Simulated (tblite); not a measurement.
**Run report: C6H10Ge, relaxed scan**

C6H10Ge, computed with GFN2-xTB relaxed scan under a harmonic restraint, gas phase (tblite 0.8.0).

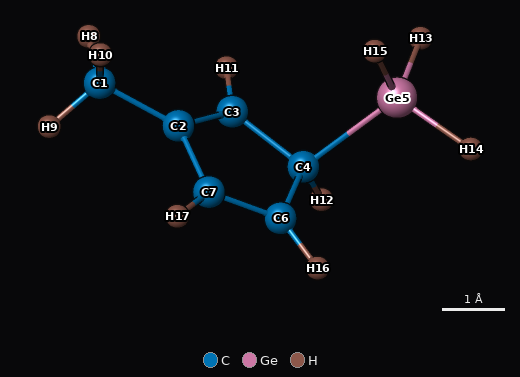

**Figure 1.** The structure as given in the input (ball-and-stick view, seen at a tilt; atoms are numbered from 1 in the order of the input). Sticks mark near contacts. Bond lengths as drawn: C–C 1.35 to 1.49 Å, C–Ge 2.00 Å, C–H 1.08 to 1.09 Å and Ge–H 1.49 to 1.50 Å.

## The input
```
{"job": {"xc": "GFN2-xTB", "basis": "xTB", "coordinate": [["d", [11, 3], 1], ["d", [11, 5], -1]], "kind": "drive"}, "charge": 0, "multiplicity": 1}
C     -2.430257    -0.457225     2.928326
C     -1.346838     0.049031     2.037795
C     -1.381288     0.205128     0.697977
C     -0.097956     0.776499     0.232465
Ge    -0.464405     2.661723    -0.308040
C      0.713607     0.837218     1.467590
C     -0.041980     0.444882     2.508946
H     -3.314370    -0.714175     2.349810
H     -2.093601    -1.342145     3.468152
H     -2.700737     0.299106     3.665040
H     -2.198239    -0.032278     0.038603
H      0.367430     0.263617    -0.608644
H     -1.377068     2.704992    -1.497332
H      0.802483     3.370066    -0.687630
H     -1.107811     3.400411     0.816738
H      1.740637     1.158293     1.487999
H      0.257529     0.406945     3.542106
```

The first line tells a small driver script what to run in tblite; the rest is the geometry in Å.

Launched with:
```bash
OMP_NUM_THREADS=1 python <driver script> task.json out
```

## The program's output
```
point  coordinate     E/eV
  0     -0.972     -539.43714
  1     -0.842     -539.30960
  2     -0.703     -539.11354
  3     -0.556     -538.86508
  4     -0.392     -538.58444
  5     -0.203     -538.33698
  6      0.000     -538.24432
```

## Summary

- outcome: converged
- hardware: 1 CPU thread, shared host
- wall time: 1.6 s
- peak memory: 0.19 GiB

Hardware used: one thread of Arm Neoverse V1. The machine was shared with other jobs.
